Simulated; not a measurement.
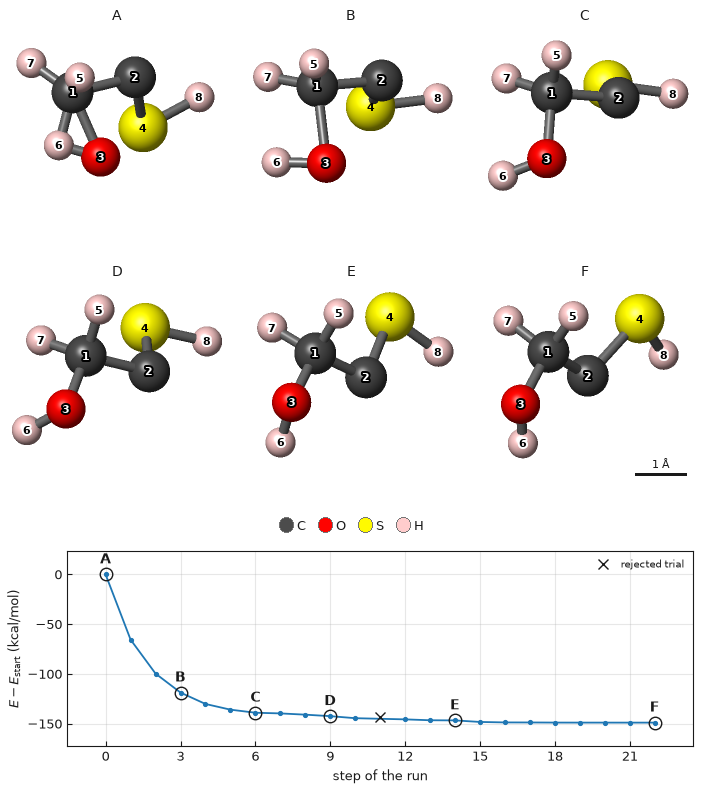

Frames of a relaxation of C2H4OS, marked on the history of the run. The picture is a ball-and-stick view, seen from a free direction.



Computed with an electronic-structure code, RKS PBE-D4/def2-SVP. (force threshold 0.03 eV/Å; at most 250 steps)

> What happens along the run?

The atom that moves furthest after the best rigid fit is S4 (1.46 Å). By element the largest moves are S 1.46 Å, O 1.25 Å, C 1.00 Å, H 0.86 Å. Some distances before and after: O3–S4 2.397 → 3.904 Å, C1–H6 1.091 → 1.903 Å, C2–O3 1.867 → 2.412 Å, C2–S4 1.790 → 1.676 Å. Bonds break: C1–H6 (1.09 → 1.90 Å). Bond angles that change, for instance: C1–O3–H6 50.7° → 104.3°, C2–C1–O3 79.7° → 113.2°, O3–C1–H7 140.1° → 111.9°. Among other motions, groups turn about C1–C2 by about 160°. Over 21 accepted moves (22 points after the start) the energy falls by 148.8 kcal/mol. Largest force component: 11 eV/Å at the start, 0.017 eV/Å at the end. The line search rejected the trial step at point 11 of the run, counted from 0. From step 0 to 3: S and H atoms move most (0.47 Å), energy −118.6 kcal/mol. From step 3 to 6: S4 moves most (0.45 Å), energy −20.3 kcal/mol. From step 6 to 9: O3 moves most (0.38 Å), energy −3.44 kcal/mol. From step 9 to 14: H6 moves most (0.54 Å), energy −4.26 kcal/mol. From step 14 to 22: S4 moves most (0.35 Å), energy −2.24 kcal/mol.

| step | E − E(0), kcal/mol | largest force component, eV/Å | note |
| --- | --- | --- | --- |
| 0 | 0.00 | 10.5852 |  |
| 1 | -65.45 | 5.4053 |  |
| 2 | -99.57 | 2.7618 |  |
| 3 | -118.64 | 3.4930 |  |
| 4 | -130.09 | 2.6360 |  |
| 5 | -135.81 | 1.3267 |  |
| 6 | -138.90 | 0.5310 |  |
| 7 | -139.58 | 0.8396 |  |
| 8 | -140.84 | 0.6932 |  |
| 9 | -142.34 | 0.7060 |  |
| 10 | -144.39 | 0.5732 |  |
| 11 | -143.65 | 1.0513 | rejected |
| 12 | -145.57 | 0.3939 |  |
| 13 | -146.46 | 0.3326 |  |
| 14 | -146.60 | 1.3390 |  |
| 15 | -148.16 | 0.4468 |  |
| 16 | -148.64 | 0.2432 |  |
| 17 | -148.67 | 0.2082 |  |
| 18 | -148.79 | 0.2248 |  |
| 19 | -148.82 | 0.1327 |  |
| 20 | -148.82 | 0.0966 |  |
| 21 | -148.83 | 0.0421 |  |
| 22 | -148.83 | 0.0170 |  |

Time and hardware: the run behind this (8 atoms in its input) took 28 s (wall time) on 2 threads of Arm Neoverse V2. Command: `dft run in.yaml --threads 2 --pin off --events-out ev --progress --plain --max-ram 4352MiB`. The host was shared, so the time is rough. The program was a development build.
